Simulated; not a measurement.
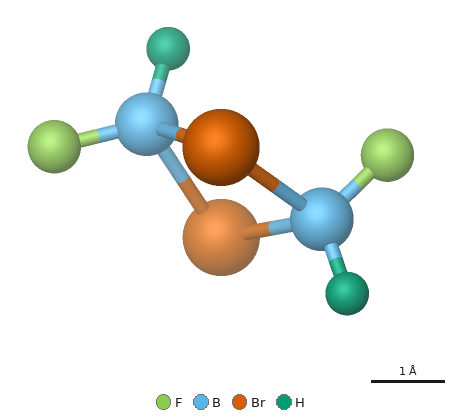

Starting structure of B2H2Br2F2. The picture is a ball-and-stick view, seen from a free direction.

The start comes from GFN2-xTB.

All numbers below come from an electronic-structure code, RKS PBE0-D4/def2-TZVP.

The input:
```yaml
crystal:
  periodic: [false, false, false]
  atoms:
    - {symbol: F, position_ang: [0.884620, -1.038240, 1.643330]}
    - {symbol: B, position_ang: [1.101360, 0.021470, 0.885110]}
    - {symbol: Br, position_ang: [0.948400, -0.584120, -1.146140]}
    - {symbol: B, position_ang: [-1.087690, -0.025760, -0.869030]}
    - {symbol: F, position_ang: [-1.487640, 0.733260, -1.866850]}
    - {symbol: Br, position_ang: [-0.682460, 1.173220, 0.842160]}
    - {symbol: H, position_ang: [2.047960, 0.682000, 1.076330]}
    - {symbol: H, position_ang: [-1.724550, -0.961830, -0.564920]}
basis:
  gaussian: {orbitals: def2-TZVP}
hamiltonian: {xc: pbe0, dispersion: d4}
relax: {f_tol: 0.005, max_steps: 150}
```

Run as
```bash
dft run in.yaml --threads 8 --pin off --events-out ev --progress --plain --max-ram 18278MiB
```

Q: What does the optimiser find from here?

A: Over 15 geometry steps the energy falls by 0.052 eV. The largest force component goes from 0.44 to 0.0042 eV/Å. The forces were under the threshold at step 7 (counted from 0), but the run went on from there. The largest move after the best rigid fit is that of F1, 0.34 Å. Largest moves by element: F 0.34 Å, Br 0.29 Å, H 0.29 Å, B 0.06 Å. Near-neighbour distances that change, for instance: B2–Br6 2.124 → 2.149 Å, B2–Br3 2.125 → 2.149 Å, B2–H7 1.170 → 1.188 Å, B4–F5 1.316 → 1.324 Å. Bond angles that change, for instance: Br3–B2–H7 112.0° → 108.2°, F1–B2–H7 119.5° → 122.0°, B2–Br6–B4 82.6° → 84.8°. Cost: 60 s on 8 threads of Arm Neoverse V1, with other jobs on the host.

The structure at the end:

```xyz
8

F     1.1691   -0.9746    1.8200
B     1.1197   -0.0033    0.9211
Br    0.8567   -0.8345   -1.0427
B    -1.1200   -0.0007   -0.9178
F    -1.2883    0.9117   -1.8621
Br   -0.8030    0.9540    0.9813
H     1.9534    0.8411    0.8588
H    -1.8878   -0.8937   -0.7585
```

The end point in the same view:

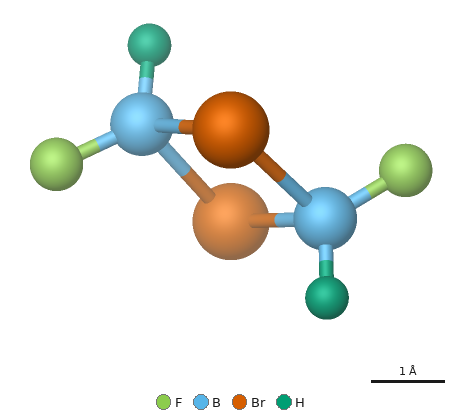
